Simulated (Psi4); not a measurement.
# Polarizability calculation, with input and output: CuPH4

- system: CuPH4 (Cu(PH3)H)
- method: HF/cc-pVTZ-DK, RHF, sfX2C (Psi4 1.11)

The geometry comes from this level: GFN2-xTB.

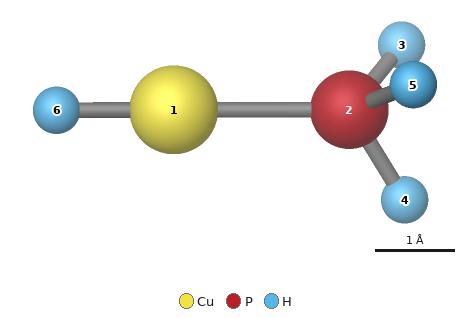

Fig. 1: The input geometry (ball-and-stick view, seen at a tilt; atoms are numbered from 1 in the order of the input). Sticks mark near contacts.

Input file (cuh4p.in)
```
memory 1600 MB

molecule molecule1 {
  0 1
  Cu     0.002430     0.011570    -1.604250
  P      0.002060     0.001380     0.629190
  H      0.764920    -0.902690     1.347910
  H     -1.158390    -0.223770     1.349940
  H      0.391290     1.101950     1.370540
  H     -0.002310     0.011560    -3.093330
  symmetry c1
}

set {
  basis cc-pVTZ-DK
  puream true
  scf_type df
  relativistic x2c
}

E, wfn = properties("scf", properties=['dipole_polarizabilities'], return_wfn=True)
print_variables()
```

Run on 1 thread of AMD EPYC (Zen 3), 64 GiB of memory available, shared host.

Launch command:
```bash
psi4 -n 1 cuh4p.in cuh4p.out
```

What the program printed
```
Psi4 1.11 release

   => Loading Basis Set <=

    Name: CC-PVTZ-DK
    Role: ORBITAL
    Keyword: BASIS

         ---------------------------------------------------------
                                   SCF
                              RHF Reference
                        1 Threads,   1525 MiB Core
         ---------------------------------------------------------

  ==> Geometry <==

    Molecular point group: c1
    Full point group: C1

    Geometry (in Angstrom), charge = 0, multiplicity = 1:

       Center              X                  Y                   Z               Mass
    ------------   -----------------  -----------------  -----------------  -----------------
         CU           0.000263251904     0.003832311380    -0.782439457338    62.929597720000
         P           -0.000106748096    -0.006357688620     1.451000542662    30.973761998420
         H            0.762753251904    -0.910427688620     2.169720542662     1.007825032230
         H           -1.160556748096    -0.231507688620     2.171750542662     1.007825032230
         H            0.389123251904     1.094212311380     2.192350542662     1.007825032230
         H           -0.004476748096     0.003822311380    -2.271519457338     1.007825032230

  Running in c1 symmetry.

  Rotational constants: A =      4.02136  B =      0.13445  C =      0.13445 [cm^-1]
  Rotational constants: A = 120557.28051  B =   4030.81628  C =   4030.79134 [MHz]
  Nuclear repulsion =  148.284566554973424

  Charge       = 0
  Multiplicity = 1
  Electrons    = 48
  Nalpha       = 24
  Nbeta        = 24

  ==> Algorithm <==

  SCF Algorithm Type is DF.
  DIIS enabled.
  MOM disabled.
  Fractional occupation disabled.
  Guess Type is SAD.
  Energy threshold   = 1.00e-06
  Density threshold  = 1.00e-06
  Integral threshold = 1.00e-12

  ==> Primary Basis <==

  Basis Set: CC-PVTZ-DK
    Blend: CC-PVTZ-DK
    Number of shells: 56
    Number of basis functions: 158
    Number of Cartesian functions: 183
    Spherical Harmonics?: true
    Max angular momentum: 4

   => Loading Basis Set <=

    Name: (CC-PVTZ-DK AUX)
    Role: JKFIT
    Keyword: DF_BASIS_SCF

   => Loading Basis Set <=

    Name: (CC-PVTZ-DK AUX)
    Role: DECON
    Keyword: BASIS_RELATIVISTIC

  ==> Integral Setup <==

  DFHelper Memory: AOs need 0.092 GiB; user supplied 1.118 GiB.
  SCF_SUBTYPE=INCORE selected. In-core MEM_DF algorithm will be used.
  Using in-core AOs.

  ==> MemDFJK: Density-Fitted J/K Matrices <==

    J tasked:                   Yes
    K tasked:                   Yes
    wK tasked:                   No
    Memory [MiB]:              1144
    Algorithm:                 Core
    Schwarz Cutoff:           1E-12
    Mask sparsity (%):       3.4610
    Fitting Condition:        1E-10

   => Auxiliary Basis Set <=

  Basis Set: (CC-PVTZ-DK AUX)
    Blend: DEF2-UNIVERSAL-JKFIT
    Number of shells: 120
    Number of basis functions: 464
    Number of Cartesian functions: 612
    Spherical Harmonics?: true
    Max angular momentum: 6

 OEINTS: Using relativistic (X2C) overlap, kinetic, and potential integrals.
         ------------------------------------------------------------
         Spin-Free X2C Integrals at the One-Electron Level (SFX2C-1e)
         ------------------------------------------------------------

  ==> X2C Options <==

    Computational Basis: CC-PVTZ-DK
    X2C Basis: (CC-PVTZ-DK AUX)
    The X2C Hamiltonian will be computed in the X2C Basis

    Comparing only 158 out of 254 elements of H_Dirac

    The 1-norm of |H_X2C - H_Dirac| is: 230.902431104601

    WARNING: The X2C and Dirac Hamiltonians have substatially different eigenvalues!
             This is probably caused by the recontraction of the basis set.

  Minimum eigenvalue in the overlap matrix is 4.5401205426E-04.
  Reciprocal condition number of the overlap matrix is 7.3942502770E-05.
    Using symmetric orthogonalization.

  ==> Pre-Iterations <==

  SCF Guess: Superposition of Atomic Densities via on-the-fly atomic UHF (no occupation information).

   -------------------------
    Irrep   Nso     Nmo
   -------------------------
     A        158     158
   -------------------------
    Total     158     158
   -------------------------

  ==> Iterations <==

                           Total Energy        Delta E     RMS |[F,P]|

   @DF-RHF iter SAD: -1993.79086627034758   -1.99379e+03   0.00000e+00
   @DF-RHF iter   1: -1993.94273182118923   -1.51866e-01   2.72771e-02 ADIIS/DIIS
   @DF-RHF iter   2: -1956.08697934638553    3.78558e+01   5.02570e-02 ADIIS/DIIS
   @DF-RHF iter   3: -1996.51536219433797   -4.04284e+01   6.73228e-03 ADIIS/DIIS
   @DF-RHF iter   4: -1997.01394828583943   -4.98586e-01   1.77641e-03 ADIIS/DIIS
   @DF-RHF iter   5: -1997.03067505317085   -1.67268e-02   2.62677e-04 ADIIS/DIIS
   @DF-RHF iter   6: -1997.03191157629362   -1.23652e-03   2.34050e-04 ADIIS/DIIS
   @DF-RHF iter   7: -1997.03215475009347   -2.43174e-04   7.56911e-05 DIIS
   @DF-RHF iter   8: -1997.03219406960761   -3.93195e-05   1.22273e-05 DIIS
   @DF-RHF iter   9: -1997.03219569648536   -1.62688e-06   9.38529e-06 DIIS
   @DF-RHF iter  10: -1997.03219640228076   -7.05795e-07   1.74102e-06 DIIS
   @DF-RHF iter  11: -1997.03219648688378   -8.46030e-08   6.78355e-07 DIIS
  Energy and wave function converged.

  ==> Post-Iterations <==

    Orbital Energies [Eh]
    ---------------------

    Doubly Occupied:

       1A   -332.482343     2A    -80.215256     3A    -41.674863
       4A    -35.818418     5A    -35.818412     6A    -35.818297
       7A     -7.578040     8A     -5.434806     9A     -5.434802
      10A     -5.433825    11A     -5.165736    12A     -3.373462
      13A     -3.366917    14A     -3.366913    15A     -0.923715
      16A     -0.583297    17A     -0.582902    18A     -0.537188
      19A     -0.484621    20A     -0.484621    21A     -0.479264
      22A     -0.479262    23A     -0.427059    24A     -0.317667

    Virtual:

      25A      0.070172    26A      0.070304    27A      0.074693
      28A      0.140078    29A      0.140514    30A      0.141914
      31A      0.197647    32A      0.211681    33A      0.286310
      34A      0.286371    35A      0.302787    36A      0.303347
      37A      0.344253    38A      0.406681    39A      0.407707
      40A      0.459843    41A      0.485443    42A      0.485796
      43A      0.554442    44A      0.580432    45A      0.592798
      46A      0.593359    47A      0.646858    48A      0.714309
      49A      0.715748    50A      0.765342    51A      0.813787
      52A      0.816001    53A      0.832233    54A      0.899722
      55A      1.014520    56A      1.014814    57A      1.088538
      58A      1.089018    59A      1.125542    60A      1.164745
      61A      1.165715    62A      1.212086    63A      1.262066
      64A      1.262536    65A      1.263613    66A      1.343482
      67A      1.344045    68A      1.502517    69A      1.571162
      70A      1.601426    71A      1.604454    72A      1.713857
      73A      1.768287    74A      1.768451    75A      1.780211
      76A      1.869381    77A      1.870743    78A      1.923289
      79A      1.965491    80A      1.965722    81A      2.087925
      82A      2.415736    83A      2.415784    84A      2.482935
      85A      2.483295    86A      2.549395    87A      2.669186
      88A      2.670227    89A      2.817400    90A      3.002438
      91A      3.003670    92A      3.039726    93A      3.200162
      94A      3.435692    95A      3.435843    96A      3.452637
      97A      3.501925    98A      3.502662    99A      3.559033
     100A      3.559292   101A      3.613164   102A      3.616531
     103A      3.728574   104A      3.848646   105A      3.875960
     106A      3.876767   107A      3.922836   108A      3.983660
     109A      3.984096   110A      4.012896   111A      4.013189
     112A      4.018468   113A      4.044318   114A      4.045280
     115A      4.077248   116A      4.192849   117A      4.213859
     118A      4.213989   119A      4.256104   120A      4.256720
     121A      4.490703   122A      4.519072   123A      4.519244
     124A      4.532438   125A      4.532973   126A      4.558785
     127A      4.627318   128A      4.645965   129A      4.653220
     130A      4.653951   131A      4.849003   132A      4.849243
     133A      5.124379   134A      5.127187   135A      5.278803
     136A      5.755529   137A      6.411174   138A      8.577395
     139A      8.577416   140A      8.743190   141A      8.743851
     142A      9.285762   143A     14.342597   144A     14.342606
     145A     14.347618   146A     14.347641   147A     14.399039
     148A     14.399051   149A     14.400382   150A     14.400384
     151A     14.401389   152A     14.401389   153A     14.402147
     154A     14.402179   155A     14.419990   156A     14.442846
     157A     14.442878   158A     14.786223

    Final Occupation by Irrep:
              A
    DOCC [    24 ]
    NA   [    24 ]
    NB   [    24 ]

  @DF-RHF Final Energy: -1997.03219648688378

   => Energetics <=

    Nuclear Repulsion Energy =            148.2845665549734235
    One-Electron Energy =               -3078.0714160154248020
    Two-Electron Energy =                 932.7546529735674312
    Total Energy =                      -1997.0321964868840041

Computation Completed

Properties will be evaluated at   0.000000,   0.000000,   0.000000 [a0]

Properties computed using the SCF density matrix

 Multipole Moments:

 ------------------------------------------------------------------------------------
     Multipole            Electronic (a.u.)      Nuclear  (a.u.)        Total (a.u.)
 ------------------------------------------------------------------------------------

 L = 1.  Multiply by 2.5417464519 to convert [e a0] to [Debye]
 Dipole X            :          0.0178373           -0.0134622            0.0043751
 Dipole Y            :          0.0479171           -0.0531562           -0.0052391
 Dipole Z            :         -3.7590032            6.3051960            2.5461928
 Magnitude           :                                                    2.5462019

 ------------------------------------------------------------------------------------

         ---------------------------------------------------------
                       CPSCF Linear Response Solver
         ---------------------------------------------------------

   ==> Requested Responses <==

    Dipole polarizabilities

   ==> Coupled-Perturbed RHF Solver <==

    Maxiter             =         100
    Convergence         =   1.000E-06
    Number of equations =           3
   -----------------------------------------------------
     Iter   Residual RMS      Max RMS  Remain  Time [s]
   -----------------------------------------------------
    Guess      2.097e+00    2.214e+00       3         0
        1      9.369e-01    1.034e+00       3         1
        2      3.818e-01    5.927e-01       3         1
        3      1.148e-01    1.331e-01       3         1
        4      3.287e-02    3.784e-02       3         1
        5      1.639e-02    2.154e-02       3         1
        6      3.867e-03    4.203e-03       3         2
        7      1.075e-03    1.242e-03       3         2
        8      4.130e-04    5.983e-04       3         2
        9      1.239e-04    1.507e-04       3         2
       10      2.857e-05    3.486e-05       3         3
       11      6.456e-06    8.362e-06       3         3
       12      1.612e-06    1.913e-06       3         3
       13      4.174e-07    5.162e-07       0         3
   -----------------------------------------------------

    Solver has converged.

   ==> Response Properties <==

    => Dipole polarizabilities <=

              X          Y          Z
    ----- ---------- ---------- ----------
      X     45.30112   -0.00065   -0.01025
      Y     -0.00065   45.29477   -0.07439
      Z     -0.01025   -0.07439   57.82121

	total time  =         16 seconds =       0.27 minutes

  Variable Map:
  ----------------------------------------------------------------------------
  "CURRENT ENERGY"           =>   -1997.032196486884
  "CURRENT REFERENCE ENERGY" =>   -1997.032196486884
  "DD SOLVATION ENERGY"      =>       0.000000000000
  "DIPOLE POLARIZABILITY XX" =>      45.301120913693
  "DIPOLE POLARIZABILITY XY" =>      -0.000651541481
  "DIPOLE POLARIZABILITY XZ" =>      -0.010254092507
  "DIPOLE POLARIZABILITY YX" =>      -0.000651590486
  "DIPOLE POLARIZABILITY YY" =>      45.294768502034
  "DIPOLE POLARIZABILITY YZ" =>      -0.074392530958
  "DIPOLE POLARIZABILITY ZX" =>      -0.010253946055
  "DIPOLE POLARIZABILITY ZY" =>      -0.074393084110
  "DIPOLE POLARIZABILITY ZZ" =>      57.821206712818
  "HF KINETIC ENERGY"        =>    2030.485868185388
  "HF POTENTIAL ENERGY"      =>   -4027.518064672272
  "HF TOTAL ENERGY"          =>   -1997.032196486884
  "HF VIRIAL RATIO"          =>       1.983524302128
  "NUCLEAR REPULSION ENERGY" =>     148.284566554973
  "ONE-ELECTRON ENERGY"      =>   -3078.071416015425
  "PCM POLARIZATION ENERGY"  =>       0.000000000000
  "PE ENERGY"                =>       0.000000000000
  "SCF ITERATION ENERGY"     =>   -1997.032196486884
  "SCF ITERATIONS"           =>      11.000000000000
  "SCF TOTAL ENERGY"         =>   -1997.032196486884
  "TWO-ELECTRON ENERGY"      =>     932.754652973567

  Array Variable Map:
  ----------------------------------------------------------------------------
  "SCF DIPOLE"               =>       0.004375073181 ... 2.546192796749 1 by 3
  "SCF TOTAL ENERGIES"       =>   -1993.790866270348 ... -1997.032196486884 1 by 12

    Psi4 run time: 0:00:15.98
```

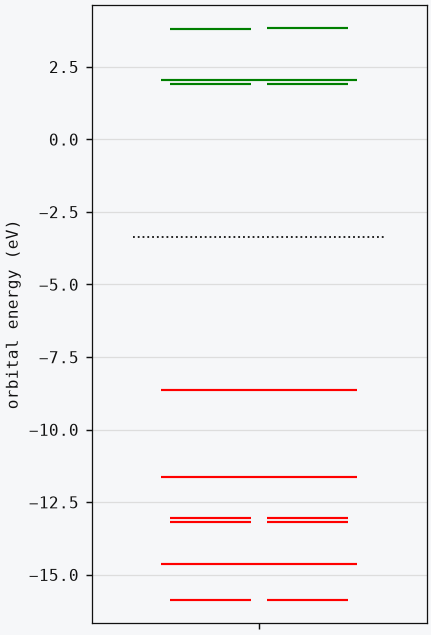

Fig. 2: Orbital energies near the frontier; the dotted line parts filled from empty levels, and levels within 0.02 eV of each other stand side by side. Highest filled −8.64 eV, lowest empty 1.91 eV, 10.55 eV apart.

Summary

| quantity | value |
| --- | --- |
| outcome | converged |
| total energy | −1997.032196 hartree |
| basis functions | 158 |
| HOMO | −8.64 eV |
| LUMO | 1.91 eV |
| dipole moment | 6.47 D |
| wall time | 17 s |
| peak memory | 0.79 GiB |
